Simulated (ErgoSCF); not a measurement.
# MgSH (SMILES [Mg][SH]) at 5 levels

Aim: a comparison of 5 runs (UHF/STO-3G, UHF/def2-SVP, UB3LYP/6-31G*, UPBE0/def2-SVP, UBLYP/def2-TZVP) of MgSH. 

The results are computed with ErgoSCF 3.8.

### Step 1. The structure to begin with

MgSH: 3 atoms, total charge 0, spin state doublet. As SMILES, `[Mg][SH]`. The shape is that of a PBE0-D4/def2-TZVP optimisation.

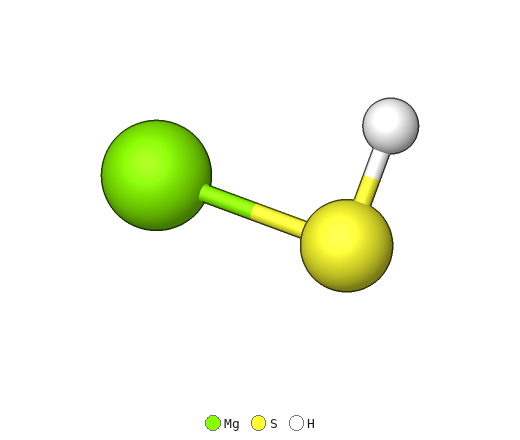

Viewed from a chosen angle; magnesium green, sulfur yellow, hydrogen white.

### Step 2. The energy at UHF/STO-3G (run 1)

The input, input.ego:

```
# HF on HMgS
set_nthreads("env")
molecule_inline Angstrom
Mg 1.366100 -0.566400 0.678300
S  -0.680600 -0.418400 -0.415200
H  -0.696400 0.920100 -0.276400
EOF
scf.output_mulliken_pop = 1
basis = "STO-3G"
scf.max_number_of_iterations = 120
spin_polarization = 1
scf.use_diagonalization = 1
tmpdir = "."
charge = 0
run "HF"
```

The basis set STO-3G is read from a file made from the Basis Set Exchange's data (not shown).

Run with:

```bash
ergo < input.ego
```

The log of the run:

```text
[...]
INSC SCF_general constructor, number of basis functions: 19
[...]
INSC Energy   1 =       -528.50168510073
[...]
INDE E_LUMO =          0.30772346196
[...]
INSC Energy  14 =       -590.82001607894  ( diff     -0.000000000025921 )
[...]
RESC CONVERGED after  14 iterations.
RESC FINAL ENERGY:       -590.82001607894
RESC FINAL <S2> =          0.75531012227
[...]
INSC SCF: dipole_moment_x [atomic units] =       1.85024690
INSC SCF: dipole_moment_y [atomic units] =      -0.05012187
INSC SCF: dipole_moment_z [atomic units] =       0.99775231
[...]
```

It took 1.2 s on 1 thread of Arm Neoverse V2, shared host; peak memory 0.26 GiB.

### Step 3. The energy at UHF/def2-SVP (run 2)

The input, job.ego:

```
set_nthreads("env")
molecule_inline Angstrom
Mg       1.366100      -0.566400       0.678300
S       -0.680600      -0.418400      -0.415200
H       -0.696400       0.920100      -0.276400
EOF
tmpdir = "."
basis = "def2-SVP"
scf.max_number_of_iterations = 120
scf.output_mulliken_pop = 1
spin_polarization = 1
scf.use_diagonalization = 1
charge = 0
run "HF"
```

The basis set def2-SVP is read from a file made from the Basis Set Exchange's data (not shown).

Run with:

```bash
ergo < job.ego
```

The log of the run:

```text
[...]
INSC SCF_general constructor, number of basis functions: 41
[...]
INSC Energy   1 =       -316.10664769800
[...]
INDE E_LUMO =          0.00361844191
[...]
INSC Energy  20 =       -597.55515796598  ( diff     -0.000000000003638 )
[...]
RESC CONVERGED after  20 iterations.
RESC FINAL ENERGY:       -597.55515796598
RESC FINAL <S2> =          0.75245673464
[...]
INSC SCF: dipole_moment_x [atomic units] =       0.97096909
INSC SCF: dipole_moment_y [atomic units] =       0.20228054
INSC SCF: dipole_moment_z [atomic units] =       0.54876536
[...]
```

It took 6.6 s on 1 thread of Arm Neoverse V2, shared host; peak memory 0.26 GiB.

Runs 3 to 4 aren't shown in full; the table further down has their settings and results.

### Step 4. The energy at UBLYP/def2-TZVP (run 5)

The input, ergo.in:

```
set_nthreads("env")
molecule_inline
Mg   2.58155486  -1.07034088   1.28180123
S   -1.28614760  -0.79066141  -0.78461429
H   -1.31600527   1.73873701  -0.52232030
EOF
scf.output_mulliken_pop = 1
XC.angint = 41
tmpdir = "."
XC.radint = 1e-11
XC.sparse_mode = 0
basis = "def2-TZVP"
spin_polarization = 1
charge = 0
scf.use_diagonalization = 1
scf.max_number_of_iterations = 120
run "BLYP"
```

The basis set def2-TZVP is read from a file made from the Basis Set Exchange's data (not shown).

Run with:

```bash
ergo ergo.in
```

The log of the run:

```text
[...]
INDF Weighted mixed functional:
[...]
INSC Energy   1 =       -253.53148221355
[...]
INDE E_LUMO =         -0.12395361382
[...]
INSC Energy  19 =       -598.89999290962  ( diff     -0.000000000000227 )
[...]
RESC CONVERGED after  19 iterations.
RESC FINAL ENERGY:       -598.89999290962
RESC FINAL <S2> =          0.75096567027
[...]
INSC SCF: dipole_moment_x [atomic units] =       0.88535140
INSC SCF: dipole_moment_y [atomic units] =       0.13481730
INSC SCF: dipole_moment_z [atomic units] =       0.49491303
[...]
```

It took 17 s on 1 thread of Arm Neoverse V2, shared host; peak memory 0.26 GiB.

### Step 5. Overview of the runs

```tsv
run	level	integration grid	radint	energy (Eh)	dipole moment (D)	⟨S²⟩	wall time
1	UHF/STO-3G	–	–	-590.820016	5.34	0.755	1.2 s
2	UHF/def2-SVP	–	–	-597.555158	2.88	0.752	6.6 s
3	UB3LYP/6-31G* (spherical functions)	Turbo	1e-11	-598.884048	2.81	0.752	10 s
4	UPBE0/def2-SVP	Turbo	1e-11	-598.442485	2.57	0.751	8.1 s
5	UBLYP/def2-TZVP	Turbo	1e-11	-598.899993	2.60	0.751	17 s
```

### Step 6. What came out

| quantity | value |
| --- | --- |
| run 5: total energy | -598.89999 Eh |
| run 5: dipole moment | 2.60 D |
| run 5: ⟨S²⟩ | 0.751 |

The dipole moment (its size) runs from 2.57 D (UPBE0/def2-SVP) to 5.34 D (UHF/STO-3G). The two ends differ in method and basis. Totals of different functionals can't be ranked against each other. In run 1 the basis is minimal, so the values are rough. All runs together took 43 s, the longest 17 s.
